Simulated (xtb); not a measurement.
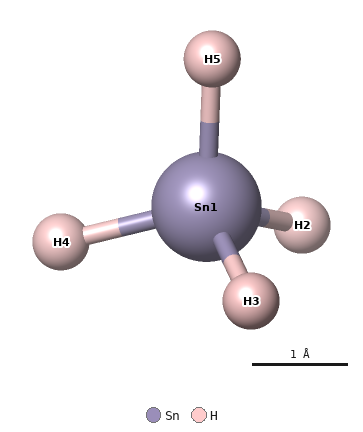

Fig. 1: The structure as given in the input (ball-and-stick view, seen at a tilt; atoms are numbered from 1 in the order of the input). Sticks mark near contacts. Bond lengths as drawn: H–Sn 1.64 Å.

**Geometry relaxation of SnH4 (part 1 of 2)**

- system: SnH4, SMILES [H][Sn]([H])([H])[H]
- method: GFN2-xTB (xtb 6.7.1)

The geometry comes from this level: GFN2-xTB.

Input file (input.xyz)
```
5
start
Sn    -0.00099    -0.00023    -0.00048
H      0.01199    -0.01847     1.63822
H      1.54069     0.01076    -0.55487
H     -0.77974     1.34208    -0.52714
H     -0.77195    -1.33414    -0.55574
```

Launched with:
```bash
xtb --ohess vtight -c 0 --gfn2 -- input.xyz | tee run.log
```

Output
```
* xtb version 6.7.1
   ID    Z sym.   atoms
    1   50 Sn     1
    2    1 H      2-5

           -------------------------------------------------
          |                Calculation Setup                |
           -------------------------------------------------

          program call               : xtb --ohess vtight -c 0 --gfn2 -- input.xyz
          coordinate file            : input.xyz
          omp threads                :                     1

           -------------------------------------------------
          |                 G F N 2 - x T B                 |
           -------------------------------------------------

      * Hamiltonian:
        H0-scaling (s, p, d)           1.850000    2.230000    2.230000
        zeta-weighting                 0.500000
      * Dispersion:
        s8                             2.700000
        a1                             0.520000
        a2                             5.000000
        s9                             5.000000
      * Repulsion:
        kExp                           1.500000    1.000000
        rExp                           1.000000
      * Coulomb:
        alpha                          2.000000
        third order                    shell-resolved
        anisotropic                    true
        a3                             3.000000
        a5                             4.000000
        cn-shift                       1.200000
        cn-exp                         4.000000
        max-rad                        5.000000

          ...................................................
          :                      SETUP                      :
          :.................................................:
          :  # basis functions                  14          :
          :  # atomic orbitals                  13          :
          :  # shells                            7          :
          :  # electrons                         8          :
          :  max. iterations                   250          :
          :  Hamiltonian                  GFN2-xTB          :
          :  restarted?                      false          :
          :  GBSA solvation                  false          :
          :  PC potential                    false          :
          :  electronic temp.          300.0000000     K    :
          :  accuracy                    1.0000000          :
          :  -> integral cutoff          0.2500000E+02      :
          :  -> integral neglect         0.1000000E-07      :
          :  -> SCF convergence          0.1000000E-05 Eh   :
          :  -> wf. convergence          0.1000000E-03 e    :
          :  Broyden damping             0.4000000          :
          :  net charge                          0          :
          :  unpaired electrons                  0          :
          ...................................................

 iter      E             dE          RMSdq      gap      omega  full diag
   1     -4.1219904 -0.412199E+01  0.177E+00    8.56       0.0  T
   2     -4.1249061 -0.291568E-02  0.120E+00    8.14       1.0  T
   3     -4.1251382 -0.232038E-03  0.528E-01    8.40       1.0  T
   4     -4.1254002 -0.262027E-03  0.761E-02    8.35       1.0  T
   5     -4.1254038 -0.361549E-05  0.604E-03    8.36       7.4  T
   6     -4.1254040 -0.215916E-06  0.133E-03    8.37      33.7  T
   7     -4.1254040 -0.911942E-09  0.373E-04    8.37     120.0  T
   8     -4.1254040 -0.151656E-10  0.634E-05    8.37     705.8  T

   *** convergence criteria satisfied after 8 iterations ***

         #    Occupation            Energy/Eh            Energy/eV
      -------------------------------------------------------------
         1        2.0000           -0.7468397             -20.3225
         2        2.0000           -0.4476035             -12.1799
         3        2.0000           -0.4475220             -12.1777
         4        2.0000           -0.4473748             -12.1737 (HOMO)
         5                         -0.1398803              -3.8063 (LUMO)
         6                         -0.1396474              -3.8000
         7                         -0.1395432              -3.7972
         8                         -0.0980483              -2.6680
         9                         -0.0695480              -1.8925
       ...                                ...                  ...
        13                          0.6206547              16.8889
      -------------------------------------------------------------
                  HL-Gap            0.3074945 Eh            8.3674 eV
             Fermi-level           -0.2936275 Eh           -7.9900 eV

 SCC (total)                   0 d,  0 h,  0 min,  0.002 sec
 SCC setup                      ...        0 min,  0.000 sec (  3.371%)
 Dispersion                     ...        0 min,  0.000 sec (  1.579%)
 classical contributions        ...        0 min,  0.000 sec (  0.710%)
 integral evaluation            ...        0 min,  0.000 sec ( 12.835%)
 iterations                     ...        0 min,  0.001 sec ( 58.763%)
 molecular gradient             ...        0 min,  0.000 sec ( 17.492%)
 printout                       ...        0 min,  0.000 sec (  4.719%)

         :::::::::::::::::::::::::::::::::::::::::::::::::::::
         ::                     SUMMARY                     ::
         :::::::::::::::::::::::::::::::::::::::::::::::::::::
         :: total energy              -4.105453135946 Eh    ::
         :: gradient norm              0.000431929898 Eh/a0 ::
         :: HOMO-LUMO gap              8.367350621985 eV    ::
         ::.................................................::
         :: SCC energy                -4.125403917257 Eh    ::
         :: -> isotropic ES           -0.000492421988 Eh    ::
         :: -> anisotropic ES          0.000349962713 Eh    ::
         :: -> anisotropic XC          0.001299833211 Eh    ::
         :: -> dispersion             -0.001278677597 Eh    ::
         :: repulsion energy           0.019950781311 Eh    ::
         :: add. restraining           0.000000000000 Eh    ::
         :: total charge              -0.000000000000 e     ::
         :::::::::::::::::::::::::::::::::::::::::::::::::::::

      -----------------------------------------------------------
     |                   =====================                   |
     |                        A N C O P T                        |
     |                   =====================                   |
     |               Approximate Normal Coordinate               |
     |                Rational Function Optimizer                |
      -----------------------------------------------------------
      -----------------------------------------------------------
     |                   =====================                   |
     |                        A N C O P T                        |
     |                   =====================                   |
     |               Approximate Normal Coordinate               |
     |                Rational Function Optimizer                |
      -----------------------------------------------------------

          ...................................................
          :                      SETUP                      :
          :.................................................:
          :   optimization level         verytight          :
          :   max. optcycles                   200          :
          :   ANC micro-cycles                  20          :
          :   degrees of freedom                 9          :
          :.................................................:
          :   RF solver                   davidson          :
          :   write xtbopt.log                true          :
          :   linear?                        false          :
          :   energy convergence         0.1000000E-06 Eh   :
          :   grad. convergence          0.2000000E-03 Eh/α :
          :   maxmium RF displ.          1.0000000          :
          :   Hlow (freq-cutoff)         0.1000000E-01      :
          :   Hmax (freq-cutoff)         5.0000000          :
          :   S6 in model hess.         20.0000000          :
          ...................................................

generating ANC from exact Hessian ...
Using Lindh-Hessian (1995)
 Shifting diagonal of input Hessian by    6.5282223012875862E-003
 Lowest  eigenvalues of input Hessian
    0.000000    0.000000    0.000000    0.000000    0.000000    0.000000
    0.010000    0.010003    0.011563    0.011569    0.011576    0.121554
    0.275391    0.275705    0.276706
 Highest eigenvalues
    0.011569    0.011576    0.121554    0.275391    0.275705    0.276706

........................................................................
.............................. CYCLE    1 ..............................
........................................................................

 iter      E             dE          RMSdq      gap      omega  full diag
   1     -4.1254040 -0.412540E+01  0.384E-07    8.37       0.0  T
   2     -4.1254040 -0.888178E-15  0.228E-07    8.37  100000.0  T
   3     -4.1254040  0.621725E-14  0.807E-08    8.37  100000.0  T
     SCC iter.                  ...        0 min,  0.001 sec
     gradient                   ...        0 min,  0.000 sec
 * total energy  :    -4.1054531 Eh     change       -0.5420553E-11 Eh
   gradient norm :     0.0004319 Eh/α   predicted     0.0000000E+00 (-100.00%)
   displ. norm   :     0.0205217 α      lambda       -0.2692021E-05
   maximum displ.:     0.0133945 α      in ANC's #4, #3, #1, ...

........................................................................
.............................. CYCLE    2 ..............................
........................................................................

 iter      E             dE          RMSdq      gap      omega  full diag
   1     -4.1253701 -0.412537E+01  0.111E-01    8.36       0.0  T
   2     -4.1253706 -0.509914E-06  0.623E-02    8.36       1.0  T
   3     -4.1253706 -0.474390E-07  0.110E-02    8.36       4.1  T
   4     -4.1253706 -0.117966E-07  0.511E-04    8.36      87.5  T
   5     -4.1253706 -0.310418E-10  0.217E-04    8.36     205.9  T
     SCC iter.                  ...        0 min,  0.000 sec
     gradient                   ...        0 min,  0.000 sec
 * total energy  :    -4.1054490 Eh     change        0.4132293E-05 Eh
   gradient norm :     0.0007598 Eh/α   predicted    -0.1345080E-05 (-132.55%)
   displ. norm   :     0.0165423 α      lambda       -0.6389235E-05
   maximum displ.:     0.0118210 α      in ANC's #4, #3, #1, ...

........................................................................
.............................. CYCLE    3 ..............................
........................................................................

 iter      E             dE          RMSdq      gap      omega  full diag
   1     -4.1253783 -0.412538E+01  0.911E-02    8.37       0.0  T
   2     -4.1253786 -0.296214E-06  0.501E-02    8.37       1.0  T
   3     -4.1253786 -0.276206E-07  0.784E-03    8.37       5.7  T
   4     -4.1253786 -0.667032E-08  0.383E-04    8.37     116.7  T
   5     -4.1253786 -0.416769E-10  0.192E-04    8.37     232.6  T
     SCC iter.                  ...        0 min,  0.000 sec
     gradient                   ...        0 min,  0.000 sec
 * total energy  :    -4.1054536 Eh     change       -0.4592392E-05 Eh
   gradient norm :     0.0002158 Eh/α   predicted    -0.3195440E-05 ( -30.42%)
   displ. norm   :     0.0067378 α      lambda       -0.3865657E-06
   maximum displ.:     0.0046529 α      in ANC's #1, #2, #4, ...

........................................................................
.............................. CYCLE    4 ..............................
........................................................................

 iter      E             dE          RMSdq      gap      omega  full diag
   1     -4.1253886 -0.412539E+01  0.465E-02    8.37       0.0  T
   2     -4.1253886 -0.192218E-07  0.286E-02    8.37       1.6  T
   3     -4.1253886 -0.150197E-08  0.173E-03    8.37      25.9  T
   4     -4.1253886 -0.110857E-08  0.143E-04    8.37     313.4  T
   5     -4.1253886 -0.271783E-12  0.410E-05    8.37    1089.6  T
     SCC iter.                  ...        0 min,  0.000 sec
     gradient                   ...        0 min,  0.000 sec
 * total energy  :    -4.1054534 Eh     change        0.2211742E-06 Eh
   gradient norm :     0.0002403 Eh/α   predicted    -0.1943770E-06 (-187.88%)
   displ. norm   :     0.0056301 α      lambda       -0.4758957E-06
   maximum displ.:     0.0041380 α      in ANC's #1, #2, #3, ...

........................................................................
.............................. CYCLE    5 ..............................
........................................................................

 iter      E             dE          RMSdq      gap      omega  full diag
   1     -4.1253869 -0.412539E+01  0.389E-02    8.37       0.0  T
   2     -4.1253869 -0.287915E-08  0.239E-02    8.37       1.9  T
   3     -4.1253869 -0.479383E-09  0.653E-04    8.37      68.5  T
   4     -4.1253869 -0.141386E-09  0.803E-05    8.37     556.9  T
     SCC iter.                  ...        0 min,  0.000 sec
     gradient                   ...        0 min,  0.000 sec
 * total energy  :    -4.1054537 Eh     change       -0.3178348E-06 Eh
   gradient norm :     0.0000953 Eh/α   predicted    -0.2374993E-06 ( -25.28%)
   displ. norm   :     0.0015856 α      lambda       -0.6174439E-07
   maximum displ.:     0.0009121 α      in ANC's #1, #2, #9, ...

........................................................................
.............................. CYCLE    6 ..............................
........................................................................

 iter      E             dE          RMSdq      gap      omega  full diag
   1     -4.1253826 -0.412538E+01  0.966E-03    8.37       0.0  T
   2     -4.1253826 -0.382771E-08  0.625E-03    8.37       7.2  T
   3     -4.1253826 -0.195268E-09  0.693E-04    8.37      64.6  T
   4     -4.1253826 -0.262756E-09  0.593E-05    8.37     754.7  T
     SCC iter.                  ...        0 min,  0.000 sec
     gradient                   ...        0 min,  0.000 sec
 * total energy  :    -4.1054537 Eh     change        0.6300445E-08 Eh
   gradient norm :     0.0001258 Eh/α   predicted    -0.3072484E-07 (-587.66%)
   displ. norm   :     0.0008774 α      lambda       -0.3788249E-07
   maximum displ.:     0.0004977 α      in ANC's #4, #5, #3, ...

........................................................................
.............................. CYCLE    7 ..............................
........................................................................

 iter      E             dE          RMSdq      gap      omega  full diag
   1     -4.1253847 -0.412538E+01  0.479E-03    8.37       0.0  T
   2     -4.1253847 -0.832524E-09  0.309E-03    8.37      14.5  T
   3     -4.1253847 -0.428786E-10  0.298E-04    8.38     150.1  T
   4     -4.1253847 -0.603224E-10  0.290E-05    8.38    1539.8  T
     SCC iter.                  ...        0 min,  0.000 sec
     gradient                   ...        0 min,  0.000 sec
 * total energy  :    -4.1054537 Eh     change       -0.2768216E-07 Eh
   gradient norm :     0.0000130 Eh/α   predicted    -0.1965145E-07 ( -29.01%)
   displ. norm   :     0.0010642 α      lambda       -0.1121362E-07
   maximum displ.:     0.0007136 α      in ANC's #3, #4, #5, ...

   *** GEOMETRY OPTIMIZATION CONVERGED AFTER 7 ITERATIONS ***

------------------------------------------------------------------------
 total energy gain   :        -0.0000006 Eh       -0.0004 kcal/mol
 total RMSD          :         0.0020773 a0        0.0011 Å
 total power (kW/mol):        -0.0002168 (step)   -0.1749 (real)
```

Cost: the xtb run behind this (5 atoms in its input) took 0.08 s of wall time on one thread of Intel Xeon Platinum 8259CL (Skylake/Cascade Lake). The host was shared with other jobs, which can slow a run.
